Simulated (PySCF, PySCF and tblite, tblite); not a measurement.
# C7H6O2: conformers and averaged spectra, part 2 of 2

PySCF and tblite. Atoms count from 0. Earlier steps stand in the parts before.

## Step 5: Boltzmann average: properties at CAM-B3LYP/pcSseg-1

Job settings and geometry (Å):

```
{"job": {"study": "conf", "smiles": "C#CC1=C(C(=O)OC)C1", "search": {"seed": 2817, "n_embed": 90, "ff_keep": 18, "window": 2.0, "nmax": 7, "temps": [273.15, 298.15, 350, 450, 500], "t_ref": 298.15, "order": 0.002, "w0": 100.0}, "level": {"nmr": {"xc": "CAM-B3LYP", "basis": "pcSseg-1"}, "j": {"xc": "B3LYP", "basis": {"default": "6-31G*", "H": "pcJ-1"}, "nuclei": ["H", "F", "P", "Si", "B"]}}, "kind": "conf"}, "charge": 0, "multiplicity": 1}
C      3.460764     1.177655     0.053570
C      2.537080     0.402880     0.029477
C      1.521425    -0.515948    -0.001344
C      0.242374    -0.845994    -0.000796
C     -1.148228    -0.463174     0.037173
O     -2.082027    -1.228243     0.016646
O     -1.277160     0.876856     0.100144
C     -2.608891     1.362998     0.142633
C      1.206508    -1.989028    -0.068033
H      4.246008     1.872714     0.076210
H     -2.534323     2.446201     0.190451
H     -3.155944     1.054322    -0.751152
H     -3.128468     0.974566     1.021569
H      1.346565    -2.514986    -1.004871
H      1.369903    -2.602831     0.809774
```

What it wrote:

```text
conformer  sym    E(xTB)   E(DFT)   G(298.15 K)  weight  dipole/D
    1     Cs      0.000    0.000    0.000   1.0000    2.438

mean shielding (ppm) by class
class atoms        273.15 K   298.15 K      350 K      450 K      500 K
  0 C  0             69.801     69.801     69.801     69.801     69.801
  1 C  1             109.11     109.11     109.11     109.11     109.11
  2 C  2             57.075     57.075     57.075     57.075     57.075
  3 C  3               58.9       58.9       58.9       58.9       58.9
  4 C  4             15.553     15.553     15.553     15.553     15.553
  5 O  5           -111.831   -111.831   -111.831   -111.831   -111.831
  6 O  6            142.258    142.258    142.258    142.258    142.258
  7 C  7            130.327    130.327    130.327    130.327    130.327
  8 C  8            169.384    169.384    169.384    169.384    169.384
  9 H  9             27.545     27.545     27.545     27.545     27.545
 10 H  10,11,12      27.736     27.736     27.736     27.736     27.736
 11 H  13,14         30.144     30.144     30.144     30.144     30.144
```

It took 56 s on 1 thread of Arm Neoverse V1, shared host. This counts the runs that the step sums up.

The search (ETKDG and KDG, MMFF94s, GFN2-xTB) embedded 90 structures, kept 2 distinct ones after the force field and 1 after xTB; 1 was carried on (window 2.0 kcal/mol at the search's own energies). Energies: CAM-B3LYP/pcSseg-1 with D3(BJ).

The conformers at 298 K:

```tsv
no.	group	mirror pair	ΔE xTB	ΔE DFT	ΔG	weight (%)	μ (D)	C8–C3–C4–O6 (°)	O5–C4–O6–C7 (°)	A, B, C (GHz)
1	Cs	no	0.00	0.00	0.00	100.0	2.44	-180	0	3.05, 0.99, 0.75
```

Energies in kcal/mol. ΔG holds xTB vibrations and rotation, symmetry numbers and mirror pairs.

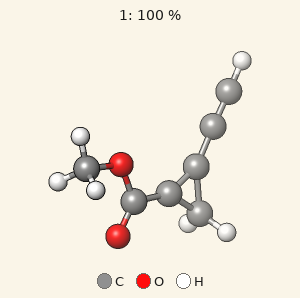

The one conformer.

Shifts against references run at the same level (17O H2O 340.2, 13C TMS 185.1, 1H TMS 31.78 ppm of shielding), by class of atoms, at 298 K:

```tsv
atoms	environment	average
C4	ester carbonyl carbon	169.5
C2	β carbon of a C=C–C=O unit	128.0
C3	α carbon of a C=C–C=O unit	126.2
C0	terminal alkyne carbon	115.3
C1	alkyne carbon	76.0
C7	methyl carbon bonded to O	54.8
C8	three-membered-ring carbon	15.7
H9	hydrogen on a terminal alkyne carbon	4.23
H10, H11, H12	hydrogen on a methyl carbon bonded to O	4.04
H13, H14	hydrogen on a three-membered-ring carbon	1.63
O5	ester carbonyl oxygen	452.0
O6	ester alkoxy oxygen	197.9
```

Couplings (Hz, B3LYP/6-31G*+pcJ-1; one pair named for each class), from conformers that hold 100 % of the weight:

```tsv
pair	bonds	average
H10–H11	2	-11.8
H13–H14	2	4.3
```

## Step 6: Shieldings, conformer 1: mPW1PW91/pcSseg-1 in dichloromethane

Job settings and geometry (Å):

```
{"job": {"xc": "mPW1PW91", "basis": "pcSseg-1", "solvent": "dichloromethane", "kind": "nmr", "pop": false}, "charge": 0, "multiplicity": 1}
C      3.467182     1.184185     0.053859
C      2.554316     0.393957     0.027965
C      1.527873    -0.527139    -0.002578
C      0.247809    -0.853188    -0.000621
C     -1.152093    -0.455831     0.037821
O     -2.089679    -1.212658     0.016599
O     -1.275306     0.879984     0.100980
C     -2.616040     1.364543     0.142928
C      1.205102    -1.997293    -0.068411
H      4.254666     1.889043     0.077407
H     -2.558166     2.451404     0.190921
H     -3.157407     1.053125    -0.754949
H     -3.130545     0.973113     1.025146
H      1.346347    -2.524057    -1.008959
H      1.371527    -2.611199     0.813342
```

What it wrote:

```text
coarse grid: 13496 points
cycle   1  E = -420.2789602081  dE =  1.737e+00  |g| = 8.971e-01  |ddm| = 3.888e+00
cycle   2  E = -419.9991753282  dE =  2.798e-01  |g| = 1.523e+00  |ddm| = 1.996e+00
cycle   3  E = -420.4180207778  dE = -4.188e-01  |g| = 2.370e-01  |ddm| = 1.477e+00
cycle   4  E = -420.4276548393  dE = -9.634e-03  |g| = 9.051e-02  |ddm| = 2.265e-01
cycle   5  E = -420.4290033519  dE = -1.349e-03  |g| = 1.917e-02  |ddm| = 6.073e-02
cycle   6  E = -420.4290780355  dE = -7.468e-05  |g| = 5.674e-03  |ddm| = 1.953e-02
cycle   7  E = -420.4290833622  dE = -5.327e-06  |g| = 2.771e-03  |ddm| = 7.445e-03
final grid: 133104 points
cycle   8  E = -420.5076651124  dE = -2.501e-05  |g| = 9.741e-03  |ddm| = 7.582e-02
cycle   9  E = -420.5076297786  dE =  3.533e-05  |g| = 1.630e-02  |ddm| = 1.959e-02
cycle  10  E = -420.5076831348  dE = -5.336e-05  |g| = 1.957e-03  |ddm| = 1.328e-02
cycle  11  E = -420.5076840000  dE = -8.651e-07  |g| = 3.481e-04  |ddm| = 1.677e-03
cycle  12  E = -420.5076840209  dE = -2.091e-08  |g| = 1.329e-04  |ddm| = 3.409e-04
cycle  13  E = -420.5076840244  dE = -3.510e-09  |g| = 4.874e-05  |ddm| = 1.318e-04
cycle  14  E = -420.5076840249  dE = -5.591e-10  |g| = 1.430e-05  |ddm| = 5.236e-05
converged SCF energy = -420.5076840249

GIAO shielding tensors (ppm)
atom      isotropic    diamagn.    paramagn.     s11        s22        s33       span
  0 C       68.371     259.821    -191.450     20.722     27.715    156.677    135.955
  1 C      109.032     244.947    -135.916      9.408     15.631    302.056    292.648
  2 C       61.173     252.252    -191.079    -64.657     71.258    176.918    241.576
  3 C       62.741     246.679    -183.938    -64.870     97.373    155.720    220.590
  4 C       19.580     253.448    -233.869    -82.955     69.396     72.298    155.253
  5 O      -77.594     406.136    -483.729   -314.766   -229.834    311.819    626.585
  6 O      133.022     404.393    -271.371    -44.847    220.305    223.607    268.454
  7 C      130.148     241.799    -111.651     99.288    114.832    176.326     77.038
  8 C      168.314     252.587     -84.272    128.745    154.594    221.604     92.858
  9 H       26.695      33.588      -6.893     23.640     23.964     32.481      8.841
 10 H       27.504      27.597      -0.093     23.723     26.123     32.667      8.944
 11 H       27.560      27.551       0.008     23.965     25.236     33.478      9.513
 12 H       27.564      27.454       0.110     23.968     25.237     33.487      9.518
 13 H       29.836      29.604       0.232     25.499     26.499     37.511     12.012
 14 H       29.837      29.577       0.260     25.501     26.497     37.513     12.011
```

It took 22 s on 1 thread of Arm Neoverse V1, shared host; peak memory 1 GiB.

This run: HOMO -7.36 eV, LUMO -2.40 eV; dipole 3.03 D.

## Step 7: Single-point energy, conformer 1: r2SCAN/pcseg-1 in dichloromethane

Changed since step 6:

```diff
@@ -1,2 +1,2 @@
-{"job": {"xc": "mPW1PW91", "basis": "pcSseg-1", "solvent": "dichloromethane", "kind": "nmr", "pop": false}, "charge": 0, "multiplicity": 1}
+{"job": {"xc": "r2SCAN", "basis": "pcseg-1", "solvent": "dichloromethane", "kind": "sp"}, "charge": 0, "multiplicity": 1}
 C      3.467182     1.184185     0.053859
```

What it wrote:

```text
coarse grid: 61456 points
cycle   1  E = -420.1852034360  dE =  1.490e+00  |g| = 8.584e-01  |ddm| = 4.605e+00
cycle   2  E = -419.7182812627  dE =  4.669e-01  |g| = 1.732e+00  |ddm| = 2.686e+00
cycle   3  E = -420.3010380238  dE = -5.828e-01  |g| = 3.760e-01  |ddm| = 2.146e+00
cycle   4  E = -420.3289675972  dE = -2.793e-02  |g| = 1.166e-01  |ddm| = 4.224e-01
cycle   5  E = -420.3313130637  dE = -2.345e-03  |g| = 3.656e-02  |ddm| = 1.174e-01
cycle   6  E = -420.3315975314  dE = -2.845e-04  |g| = 1.233e-02  |ddm| = 4.454e-02
cycle   7  E = -420.3316258605  dE = -2.833e-05  |g| = 6.135e-03  |ddm| = 1.778e-02
cycle   8  E = -420.3316353814  dE = -9.521e-06  |g| = 1.381e-03  |ddm| = 7.252e-03
final grid: 133104 points
cycle   9  E = -420.3338122244  dE =  8.963e-07  |g| = 3.714e-03  |ddm| = 1.213e-02
cycle  10  E = -420.3337976890  dE =  1.454e-05  |g| = 8.488e-03  |ddm| = 1.377e-02
cycle  11  E = -420.3338150957  dE = -1.741e-05  |g| = 1.277e-03  |ddm| = 9.838e-03
cycle  12  E = -420.3338154835  dE = -3.878e-07  |g| = 1.764e-04  |ddm| = 1.287e-03
cycle  13  E = -420.3338154900  dE = -6.521e-09  |g| = 3.118e-05  |ddm| = 1.720e-04
cycle  14  E = -420.3338154902  dE = -1.843e-10  |g| = 1.348e-05  |ddm| = 4.689e-05
converged SCF energy = -420.3338154902
```

Wall time 13 s (1 thread of Arm Neoverse V1, shared host); peak memory 0.69 GiB.

This run: HOMO -6.52 eV, LUMO -3.16 eV; dipole 3.02 D.

## Step 8: The ensemble: properties at mPW1PW91/pcSseg-1 in dichloromethane

Job settings and geometry (Å):

```
{"job": {"study": "conf", "smiles": "C#CC1=C(C(=O)OC)C1", "search": {"seed": 2817, "n_embed": 90, "ff_keep": 18, "window": 2.0, "nmax": 7, "temps": [273.15, 298.15, 350, 450, 500], "t_ref": 298.15, "order": 0.002, "w0": 100.0}, "level": {"nmr": {"xc": "mPW1PW91", "basis": "pcSseg-1", "solvent": "dichloromethane"}, "sp": {"xc": "r2SCAN", "basis": "pcseg-1", "solvent": "dichloromethane"}, "alter": {"geometry": "GFN1-xTB"}, "change": "mPW1PW91/pcSseg-1; solvent dichloromethane; energies r2SCAN/pcseg-1; GFN1-xTB geometries", "top": 4}, "kind": "conf"}, "charge": 0, "multiplicity": 1}
C      3.467182     1.184185     0.053859
C      2.554316     0.393957     0.027965
C      1.527873    -0.527139    -0.002578
C      0.247809    -0.853188    -0.000621
C     -1.152093    -0.455831     0.037821
O     -2.089679    -1.212658     0.016599
O     -1.275306     0.879984     0.100980
C     -2.616040     1.364543     0.142928
C      1.205102    -1.997293    -0.068411
H      4.254666     1.889043     0.077407
H     -2.558166     2.451404     0.190921
H     -3.157407     1.053125    -0.754949
H     -3.130545     0.973113     1.025146
H      1.346347    -2.524057    -1.008959
H      1.371527    -2.611199     0.813342
```

What it wrote:

```text
conformer  sym    E(xTB)   E(DFT)   G(298.15 K)  weight  dipole/D
    1     Cs      0.000    0.000    0.000   1.0000    3.019

mean shielding (ppm) by class
class atoms        273.15 K   298.15 K      350 K      450 K      500 K
  0 C  0             68.371     68.371     68.371     68.371     68.371
  1 C  1            109.032    109.032    109.032    109.032    109.032
  2 C  2             61.173     61.173     61.173     61.173     61.173
  3 C  3             62.741     62.741     62.741     62.741     62.741
  4 C  4              19.58      19.58      19.58      19.58      19.58
  5 O  5            -77.594    -77.594    -77.594    -77.594    -77.594
  6 O  6            133.022    133.022    133.022    133.022    133.022
  7 C  7            130.149    130.149    130.149    130.149    130.149
  8 C  8            168.315    168.315    168.315    168.315    168.315
  9 H  9             26.695     26.695     26.695     26.695     26.695
 10 H  10,11,12      27.543     27.543     27.543     27.543     27.543
 11 H  13,14         29.837     29.837     29.837     29.837     29.837
```

Wall time 35 s (1 thread of Arm Neoverse V1, shared host). This counts the runs that the step sums up.

Against the first level, at 298 K (shieldings, ppm; largest changes first):

```tsv
atoms	CAM-B3LYP/pcSseg-1	mPW1PW91/pcSseg-1 in dichloromethane	change
O5	-111.8	-77.6	+34.2
O6	142.3	133.0	-9.2
C2	57.1	61.2	+4.1
C4	15.6	19.6	+4.0
C3	58.9	62.7	+3.8
C0	69.8	68.4	-1.4
C8	169.4	168.3	-1.1
H9	27.55	26.70	-0.85
H13, H14	30.14	29.84	-0.31
H10, H11, H12	27.74	27.54	-0.19
```

Weights: from CAM-B3LYP/pcSseg-1 energies 1: 100 %; from r2SCAN/pcseg-1 in dichloromethane energies 1: 100 % (with a dispersion term where the level has one and the same thermal terms, so they don't follow from the SCF energies alone). Times: 56 s and 35 s.

## Step 9: Outcome

This closing draws on all 2 parts.

| quantity | value |
| --- | --- |
| conformers | 1; the first in weight is no. 1 (Cs), 100 % at 298 K |
| root-mean-square dipole | 2.44 D |
| averaged 13C shifts (CAM-B3LYP/pcSseg-1) | 169.5, 128.0, 126.2, 115.3, 76.0, 54.8, 15.7 ppm |
| averaged 1H shifts (CAM-B3LYP/pcSseg-1) | 4.23, 4.04, 1.63 ppm |

In words: The search found one conformer in the window, so the averages are its own values. Between CAM-B3LYP/pcSseg-1 and mPW1PW91/pcSseg-1 in dichloromethane, O5 changes most, by 34.2 ppm of raw shielding (the geometries differ too).
